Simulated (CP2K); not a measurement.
**GeSiH4O2 (SMILES [OH][Ge][O][SiH3]) at GFN2-xTB**

What is the energy change on altering one bond length of GeSiH4O2 at GFN2-xTB? 

Program for the calculation: CP2K 2026.2.

6 further runs of the same task are left out: 2 that didn't finish, 4 set aside as unsound or not needed. Runs told in other sessions of the task aren't counted.

**1. Starting point**

The species is GeSiH4O2 (8 atoms), meant as a singlet with charge 0. SMILES: `[OH][Ge][O][SiH3]`. The shape is that of a PBE0-D4/def2-TZVP optimisation. This is one conformer, not always the lowest.

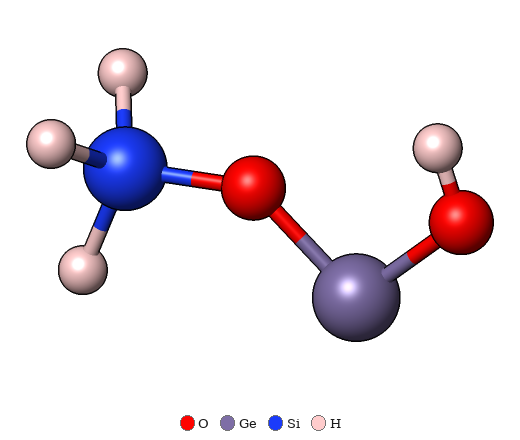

Viewed from a chosen angle; oxygen red, germanium purple, silicon blue, hydrogen pink.

**2. The energy at GFN2-xTB**

Contents of molecule.inp:

```
&global
    project molecule
    run_type ENERGY
    print_level MEDIUM
&end

&force_eval
    method QUICKSTEP
    &dft
        charge 0
        multiplicity 1
        &qs
            method XTB
            eps_default 1.0E-10
            &xtb
                gfn_type TBLITE
                &tblite
                    method GFN2
                &end
                check_atomic_charges F
            &end
        &end
        # no periodic images
        &poisson
            periodic NONE
            poisson_solver ANALYTIC
        &end
        # self-consistent field
        &scf
            scf_guess ATOMIC
            eps_scf 1.0E-07
            max_scf 150
            added_mos 4
            &diagonalization
                algorithm STANDARD
            &end
            &mixing
                method DIRECT_P_MIXING
                alpha 0.4
            &end
        &end
        &print
            &moments
                periodic F
                reference COM
                max_moment 1
            &end
            &mo ON
                energies T
                occupation_numbers T
                ndigits 6
                &each
                    qs_scf 0
                &end
                add_last NUMERIC
            &end
            &hirshfeld OFF
            &end
        &end
    &end
    # atoms, cell and kinds
    &subsys
        # box in angstrom
        &cell
            abc [angstrom] 11.7 12.8 10.2
            periodic NONE
        &end
        &coord
            SCALED T
            O    0.63855983   0.68156250   0.49320588
            Ge   0.65683333   0.55635156   0.42154902
            O    0.52524359   0.50147656   0.48158824
            Si   0.45691880   0.38981250   0.47300000
            H    0.56822650   0.68718750   0.54194118
            H    0.34316667   0.40630469   0.41163725
            H    0.52219231   0.31281250   0.39299020
            H    0.44104701   0.34671094   0.60700980
        &end
    &end
&end
```

Started as:

```console
$ OMP_NUM_THREADS=1 cp2k.psmp -i molecule.inp > molecule.out 2>&1
```

Output:

```text
CP2K| version string:                                       CP2K version 2026.2
 CP2K| Input file name                                              molecule.inp

 GLOBAL| Basis set file name                                           BASIS_SET
 GLOBAL| Potential file name                                           POTENTIAL
 GLOBAL| Coordinate file name                                      __STD_INPUT__
 GLOBAL| Method name                                                        CP2K
 GLOBAL| Project name                                                   molecule
 GLOBAL| Run type                                                         ENERGY
 GLOBAL| FFT library                                                       FFTW3
 GLOBAL| Diagonalization library                                       ScaLAPACK
 GLOBAL| Global print level                                               MEDIUM
 GLOBAL| Total number of message passing processes                             1
 GLOBAL| Number of threads for this process                                    1
 GLOBAL| CPU model name                                                  UNKNOWN

 CELL| Volume [angstrom^3]:                                          1527.552000
 CELL| Vector a [angstrom]:      11.700     0.000     0.000   |a| =    11.700000
 CELL| Vector b [angstrom]:       0.000    12.800     0.000   |b| =    12.800000
 CELL| Vector c [angstrom]:       0.000     0.000    10.200   |c| =    10.200000
 CELL| Angle (b,c), alpha [degree]:                                    90.000000
 CELL| Angle (a,c), beta  [degree]:                                    90.000000
 CELL| Angle (a,b), gamma [degree]:                                    90.000000
 CELL| Numerically orthorhombic:                                             YES
 CELL| Periodicity                                                          NONE

 GENERATE|  Preliminary Number of Bonds generated:                             0
 GENERATE|  Achieved consistency in connectivity generation.

                  #####   #####        #     #   #     #       #
                 #     # #     #      #    ##### #     #   # #####  ####
                 #     # #           #       #   ###   #       #   #    #
                 #     #  #####     #        #   #  #  #   #   #   ######
                 #   # #       #   #         #   #   # #   #   #   #
                 #    #  #     #  #          #   #  #  # # #   #    #   #
                  #### #  #####  #           #   ###   ##  #   #     ###

                                   GFN2-xTB
                                 Version 0.0

 xTB| Parameter file                                             xTB1_parameters
 xTB| Basis expansion STO-NG                                                   6
 xTB| Basis expansion STO-NG for Hydrogen                                      4
 xTB| Repulsive pair potential accuracy                               0.1000E-09
 xTB| Repulsive enhancement factor                                      0.000000
 xTB| Halogen interaction potential                                            T
 xTB| Halogen interaction potential cutoff radius                         20.000
 xTB| Nonbonded interactions                                                   F
 xTB| vdW potential type:                                              DFTD3(BJ)
 xTB| D3 Dispersion: Parameter                                         dftd3.dat
 xTB| Huckel constants ks kp kd                        1.850     2.250     2.000
 xTB| Huckel constants ksp k2sh                                  2.080     2.850
 xTB| Mataga-Nishimoto exponent                                            2.000
 xTB| Repulsion potential exponent                                         1.500
 xTB| Coordination number scaling kcn(s) kcn(p) kc     0.006    -0.003    -0.005
 xTB| Electronegativity scaling                                           -0.007
 xTB| Halogen potential scaling kxr kx2                          1.300     0.440
 xTB| SCC mixer:                                                       AUTO
 xTB| tblite accuracy:                                                 1.000E+00
 xTB| tblite SCC mixer damping:                                            0.400
 xTB| tblite SCC mixer iterations:                                           250
 xTB| tblite SCC mixer memory:                                               250
 xTB| tblite SCC mixer solver:                                         GVD
 xTB| tblite SCC mixer omega0:                                         1.000E-02
 xTB| tblite SCC mixer min weight:                                     1.000E+00
 xTB| tblite SCC mixer max weight:                                     1.000E+05
 xTB| tblite SCC mixer weight factor:                                  1.000E-02

 ATOMIC KIND INFORMATION

  1. Atomic kind: O                                     Number of atoms:       2

     Orbital Basis Set                                                 O _STO-4G

       Number of orbital shell sets:                                           2
       Number of orbital shells:                                               2
       Number of primitive Cartesian functions:                                8
       Number of Cartesian basis functions:                                    4
       Number of spherical basis functions:                                    4
       Norm type:                                                              3

     AE Potential information for                                         Oxygen
       Gaussian exponent of the core charge distribution:               3.753049
       Electronic configuration (s p d ...):                       2   4   0   0

[... 102 lines left out ...]
 POISSON| Solver                                                        ANALYTIC
 POISSON| Periodicity                                                       NONE

 Extrapolation method: initial_guess

 Number of electrons:                                                         24
 Number of occupied orbitals:                                                 12
 Number of molecular orbitals:                                                30

 Number of orbital functions:                                                 30
 Number of independent orbital functions:                                     30

 SCF WAVEFUNCTION OPTIMIZATION

  Step     Update method      Time    Convergence         Total energy    Change
  ------------------------------------------------------------------------------
     1 TBLite/Diag 0.40E+00    0.0     1.00336102       -10.7910530653 -1.08E+01
     2 TBLite/Diag 0.40E+00    0.0     1.13532439       -13.2404277900 -2.45E+00
     3 TBLite/Diag 0.40E+00    0.0     0.21401385       -13.8317363024 -5.91E-01
     4 TBLite/Diag 0.40E+00    0.0     0.09737030       -13.9540160638 -1.22E-01
     5 TBLite/Diag 0.40E+00    0.0     0.02365835       -13.9602133975 -6.20E-03
     6 TBLite/Diag 0.40E+00    0.0     0.01490050       -13.9683599654 -8.15E-03
     7 TBLite/Diag 0.40E+00    0.0     0.03768292       -13.9809908695 -1.26E-02
     8 TBLite/Diag 0.40E+00    0.0     0.01952146       -13.9828676154 -1.88E-03
     9 TBLite/Diag 0.40E+00    0.0     0.00302864       -13.9829488218 -8.12E-05
    10 TBLite/Diag 0.40E+00    0.0     0.00368916       -13.9829972759 -4.85E-05
    11 TBLite/Diag 0.40E+00    0.0     0.00076797       -13.9829950489  2.23E-06
    12 TBLite/Diag 0.40E+00    0.0     0.00057328       -13.9829971983 -2.15E-06
    13 TBLite/Diag 0.40E+00    0.0     0.00025699       -13.9829972969 -9.86E-08
    14 TBLite/Diag 0.40E+00    0.0     0.00005687       -13.9829973183 -2.14E-08
    15 TBLite/Diag 0.40E+00    0.0     0.00003480       -13.9829973208 -2.47E-09
    16 TBLite/Diag 0.40E+00    0.0     0.00000423       -13.9829973209 -6.51E-11
    17 TBLite/Diag 0.40E+00    0.0     0.00000093       -13.9829973209 -4.86E-12
    18 TBLite/Diag 0.40E+00    0.0     0.00000045       -13.9829973209 -5.83E-13
    19 TBLite/Diag 0.40E+00    0.0     0.00000002       -13.9829973209 -1.60E-14

  *** SCF run converged in    19 steps ***

  Core Hamiltonian energy:                                    -14.07954502667310
  Repulsive potential energy:                                   0.05669647346820
  Electrostatic energy:                                         0.04467844390020
  Self-consistent dispersion energy:                           -0.00482898705113
  Non-self consistent dispersion energy:                        0.00000177546862
  Correction for halogen bonding:                               0.00000000000000
  Electronic entropic energy:                                  -0.00000000000000
  Fermi energy:                                                -0.27194408157031

  Total energy:                                               -13.98299732088721
  Total energy (extrapolated to T->0):                        -13.98299732088721

 MULLIKEN POPULATION ANALYSIS

  # Atom   Element   Kind        Atomic population                    Net charge
       1     O          1                 6.490909                     -0.490909
       3     O          1                 6.479209                     -0.479209
       2     Ge         2                 3.565405                      0.434595
[... 4 lines of this table left out ...]
       8     H          4                 1.099322                     -0.099322
 # Total charge                          24.000000                     -0.000000

 TB_DIPOLE| Dipole type                                             non-periodic
 TB_DIPOLE| Ref. Point [Bohr]      13.10439879      12.74483603       8.66408191
 TB_DIPOLE| Moment [a.u.]           0.15195532      -0.38820893      -0.23441824
 TB_DIPOLE| Moment [Debye]          0.38623187      -0.98672858      -0.59583167
 TB_DIPOLE| Derivative [a.u.]       0.00000000       0.00000000       0.00000000

 MO| EIGENVALUES AND OCCUPATION NUMBERS
 MO|
 MO|  Index      Eigenvalue [a.u.]        Eigenvalue [eV]             Occupation
 MO|      1              -0.741248             -20.170386               2.000000
 MO|      2              -0.688907             -18.746110               2.000000
 MO|      3              -0.649427             -17.671806               2.000000
[... 26 lines of this table left out ...]
 MO|     30               0.801124              21.799696               0.000000
 MO| Sum:                                                              24.000000
 MO| E(Fermi):           -0.271944 a.u.         -7.399975 eV
 MO| Band gap:            0.169371 a.u.          4.608817 eV

 ENERGY| Total FORCE_EVAL ( QS ) energy [hartree]            -13.982997320887206

 MEMORY| Estimated peak process memory [MiB]                                 139

 -------------------------------------------------------------------------------
 ----                             MULTIGRID INFO                            ----
 -------------------------------------------------------------------------------
 total grid count     :          1122              cutoff [a.u.]            1.00

 -------------------------------------------------------------------------------
 -                                                                             -
 -                                T I M I N G                                  -
 -                                                                             -
 -------------------------------------------------------------------------------
 SUBROUTINE                       CALLS  ASD         SELF TIME        TOTAL TIME
                                MAXIMUM       AVERAGE  MAXIMUM  AVERAGE  MAXIMUM
 CP2K                                 1  1.0    0.002    0.002    0.034    0.034
 qs_energies                          1  2.0    0.000    0.000    0.028    0.028
 scf_env_do_scf                       1  3.0    0.000    0.000    0.025    0.025
 scf_env_do_scf_inner_loop           19  4.0    0.003    0.003    0.025    0.025
 qs_scf_new_mos                      19  5.0    0.000    0.000    0.017    0.017
 calculate_dm_sparse                 20  6.0    0.000    0.000    0.009    0.009
 cp_dbcsr_plus_fm_fm_t               20  7.0    0.000    0.000    0.009    0.009
 dbcsr_multiply_generic              20  8.0    0.000    0.000    0.007    0.007
 qs_ks_update_qs_env                 19  5.0    0.000    0.000    0.004    0.004
 rebuild_ks_matrix                   19  6.0    0.000    0.000    0.004    0.004
 build_tblite_ks_matrix              19  7.0    0.003    0.003    0.004    0.004
 make_m2s                            40  9.0    0.000    0.000    0.004    0.004
 copy_dbcsr_to_fm                    39  6.4    0.000    0.000    0.004    0.004
 eigensolver                         20  6.0    0.001    0.001    0.003    0.003
 qs_diis_b_step                      18  6.0    0.000    0.000    0.003    0.003
 -------------------------------------------------------------------------------

 -------------------------------------------------------------------------------
```

Wall time 0.22 s (1 thread of Arm Neoverse V2, shared host).

[end of part 1 of 2]
